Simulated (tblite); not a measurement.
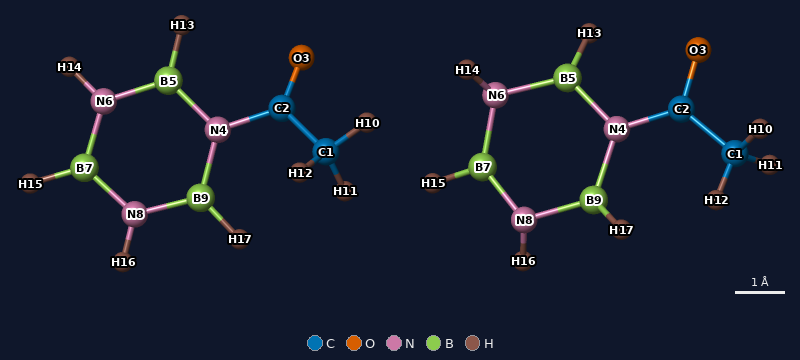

Two geometries of C$_{2}$H$_{8}$B$_{3}$N$_{3}$O, drawn at one scale. One is the start of a relaxation, the other its converged end. A ball-and-stick model, seen at a tilt.

The calculation used tblite, GFN2-xTB geometry optimisation, gas phase. 

> Which one is relaxed?

The left one is the relaxed one. After 134 geometry steps the energy has fallen by 271.5 kJ/mol. The largest move after the best rigid fit is that of H17, 1.16 Å. Largest moves by element: H 1.16 Å, O 0.46 Å, B 0.39 Å, N 0.35 Å, C 0.28 Å. Among the contacts that change: B5–N6 1.531 → 1.410 Å, N8–B9 1.521 → 1.410 Å, N4–B9 1.543 → 1.438 Å, N4–B5 1.532 → 1.446 Å. Bond angles that change, for instance: N6–B7–N8 127.3° → 116.0°, B5–N6–B7 113.6° → 123.8°, B7–N8–H16 109.3° → 118.2°. Groups turn about C2–N4 by about 30°, C1–C2 by about 25°.

Timing: the GFN2-xTB geometry optimisation behind this (17 atoms in its input) took 0.73 s of wall time on one thread of Arm Neoverse V2, with a peak memory of 0.18 GiB. The host was shared with other jobs, which can slow a run.
